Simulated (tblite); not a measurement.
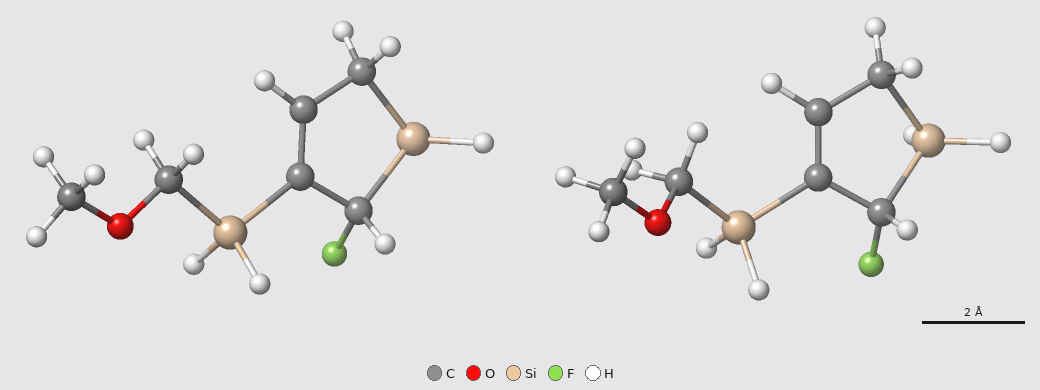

Two geometries of C$_{6}$H$_{13}$FOSi$_{2}$, drawn at one scale. One is the start of a relaxation, the other its converged end. A ball-and-stick model, seen at a tilt.

Method: tblite 0.8.0, GFN2-xTB geometry optimisation, gas phase. 

Q: Which of the two is the end point?

A: The left one is the relaxed one. The energy falls by 14.6 kcal/mol in 183 geometry steps. The atom that moves furthest after the best rigid fit is an H atom (1.10 Å). By element the largest moves are H 1.10 Å, F 0.51 Å, Si 0.51 Å, C 0.50 Å, O 0.41 Å. Near-neighbour distances that change, for instance: C–Si 1.835 → 1.907 Å, C–Si 1.873 → 1.926 Å, C–H 1.141 → 1.088 Å, C–H 1.122 → 1.081 Å. Among the angles between lasting bonds that change: F–C–H 112.0° → 104.4°, Si–C–H 105.5° → 112.8°, H–C–H 113.1° → 106.0°. Among other motions, torsion angles change about C–Si by about 50°, C–Si by about 20°, C–Si by about 20°.

The GFN2-xTB geometry optimisation behind this (23 atoms in its input) took 3.7 s (wall time) on one thread of Arm Neoverse N1, with a peak memory of 0.18 GiB. The host was shared, so the time is rough.
